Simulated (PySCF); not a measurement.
C4H8NOSi2 (SMILES O=CC#C[SiH2]NC[SiH2]) (doublet)

```xyz
16

O     3.0596   -1.0444    3.4818
C     3.2972   -0.8255    2.3174
C     2.3713   -0.9161    1.2430
C     1.5986   -1.0138    0.3126
Si    0.3502   -0.9851   -1.0630
N    -0.6622    0.4066   -1.0093
C    -1.6469    0.6735    0.0249
Si   -3.1400    1.4942   -0.8147
H     4.3091   -0.5154    1.9790
H    -0.5282   -2.1447   -0.9012
H     1.0559   -0.8905   -2.3393
H    -0.3161    1.2581   -1.4242
H    -1.9195   -0.2782    0.4810
H    -1.2249    1.2973    0.8222
H    -2.8404    2.8384   -1.2997
H    -3.7713    0.6545   -1.8220
```

Geometry: GFN2-xTB.

Method: UKS B3LYP, pcH-1 on C H N O Si, non-relativistic, mean-field spin-orbit, GIAO (PySCF).

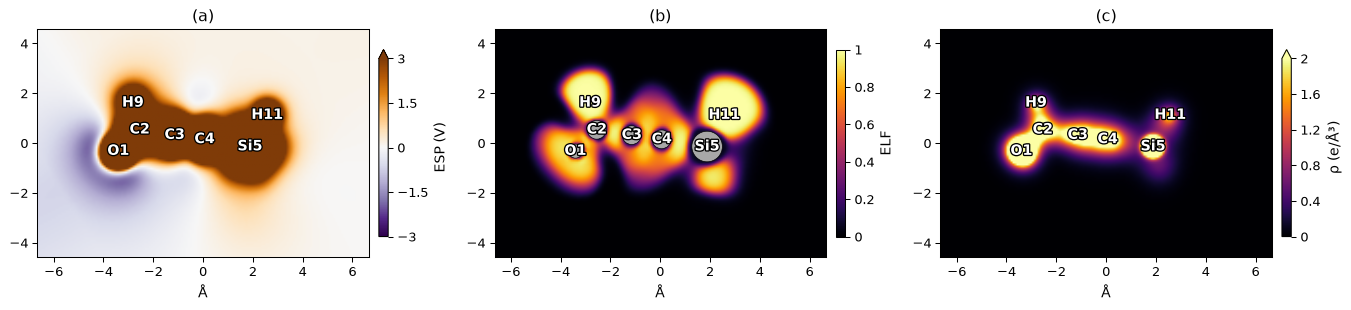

Figure 1. (a) molecular electrostatic potential; (b) electron localisation function; (c) total electron density on the plane of atoms O1, C2 and C3. Grey discs cover the atomic cores in the ELF map.

Interpret the plot.

Answer.
- The plane passes through O, C, Si and H nuclei.
- C–O (1.21 Å): the density is about 3.3 e/Å³ at the midpoint; the ELF peaks at about 0.85 between the atoms; a short, multiple covalent bond.
- C–C (1.21 Å): ρ at the midpoint is about 2.8 e/Å³; the ELF peaks at about 0.85 between the atoms: a multiple bond.
- C–Si (1.86 Å): ρ is about 0.91 e/Å³ halfway; the ELF peaks at about 0.95 between the atoms, as expected for localised, covalent bonding.
- The ELF also peaks beside O1, away from the bonds: non-bonding electrons, paired or unpaired.
- In this plane, outside the dense part of the molecule, the potential is most negative (−1.9 V) near O1.

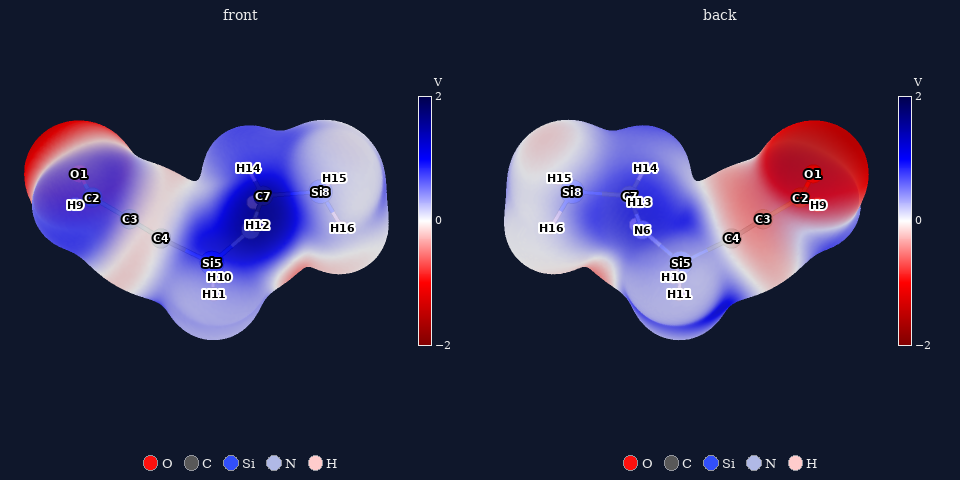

Figure 2. The molecular electrostatic potential painted on the density surface at 0.001 e/bohr³, seen from the front and from behind; the colour scale runs from red (negative) to blue (positive).

Which sites attract a positive test charge, and which a negative one?

Answer. A positive charge is drawn to the negative regions and a negative charge to the positive ones. The most negative region (about −1.4 V) lies over O1, the most positive (about +1.6 V) over H12. O1 is a likely acceptor of a hydrogen bond.

Cost: the PySCF run behind this (16 atoms in its input) took 2.2 min of wall time on one thread of Arm Neoverse V2, with a peak memory of 0.97 GiB. The host was shared with other jobs, which can slow a run.
